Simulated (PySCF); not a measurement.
# CH4B2F4Si (SMILES FBB[SiH2]C(F)(F)F): what the fields show

```yaml
atoms:
  - { symbol: F, position_ang: [3.2653, 0.2351, -0.9255] }
  - { symbol: B, position_ang: [2.2957, 0.2129, -0.0267] }
  - { symbol: B, position_ang: [1.0730, -0.8772, 0.0496] }
  - { symbol: Si, position_ang: [-0.6738, -0.5799, -0.7971] }
  - { symbol: C, position_ang: [-1.5868, 0.5659, 0.5110] }
  - { symbol: F, position_ang: [-2.8672, 0.8375, 0.2046] }
  - { symbol: F, position_ang: [-0.9688, 1.7617, 0.6416] }
  - { symbol: F, position_ang: [-1.6041, 0.0249, 1.7498] }
  - { symbol: H, position_ang: [2.3664, 1.0925, 0.7656] }
  - { symbol: H, position_ang: [1.1550, -1.8189, 0.7441] }
  - { symbol: H, position_ang: [-1.6343, -1.6864, -0.9282] }
  - { symbol: H, position_ang: [-0.8191, 0.2313, -2.0148] }
```

Geometry: GFN2-xTB.

These are results of PBE0/pcSseg-1, SCF density, gas phase, non-relativistic (PySCF 2.14.0), not measurements.

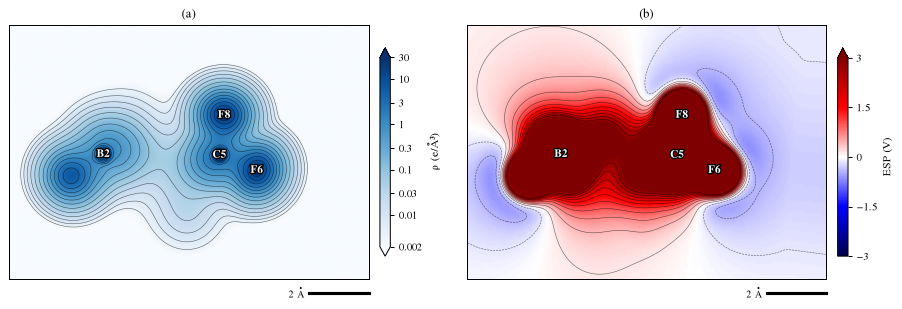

Figure 1. (a) electron density; (b) molecular electrostatic potential on the plane of atoms F6, C5 and F8.

**Describe what can be read from this map.**

Atoms in the plane: B, C and F. C–F (1.34 Å): the density is about 2.3 e/Å³ at the midpoint, with its minimum of 1.9 e/Å³ about 0.5 Å from C. In this plane, outside the dense part of the molecule, the potential is most negative (−0.7 V) near F8.

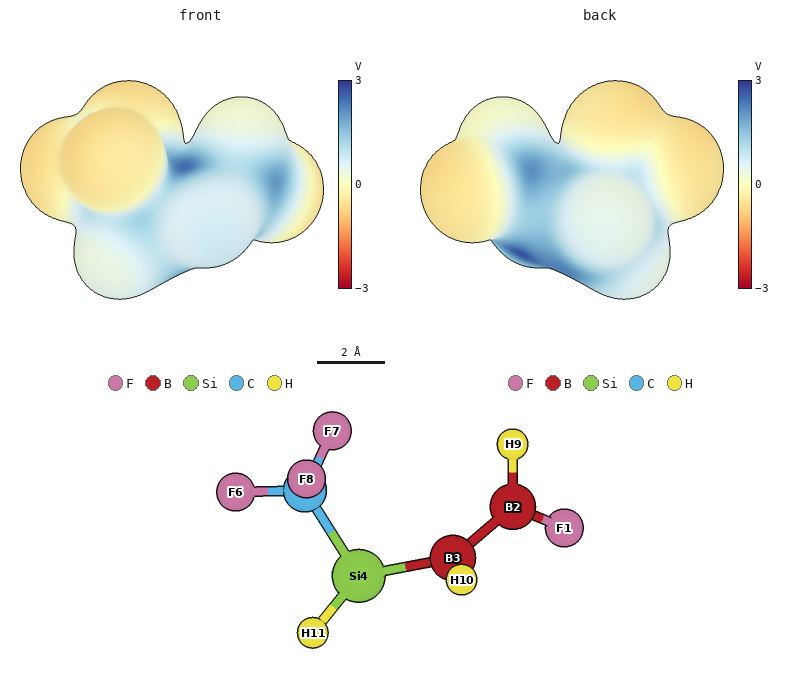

Figure 2. The molecular electrostatic potential painted on the density surface at 0.002 e/bohr³, seen from the front and from behind; the colour scale runs from red (negative) to blue (positive). The bare structure is drawn below in the same view.

**Which sites attract a positive test charge, and which a negative one?**

A positive charge is drawn to the negative regions and a negative charge to the positive ones. The most negative region (about −0.7 V, or −16 kcal/mol for a unit charge) lies over F1, F6, F7 and F8, the most positive (about +2.5 V, or +58 kcal/mol for a unit charge) over B3.

**What dipole moment does the calculation give?**

Its dipole moment is 2.31 D.

Run time: the PBE0/pcSseg-1 NMR shielding run behind this (12 atoms in its input) took 45 s of wall time on one thread of Arm Neoverse N1, with a peak memory of 0.73 GiB. The host was shared with other jobs, which can slow a run.
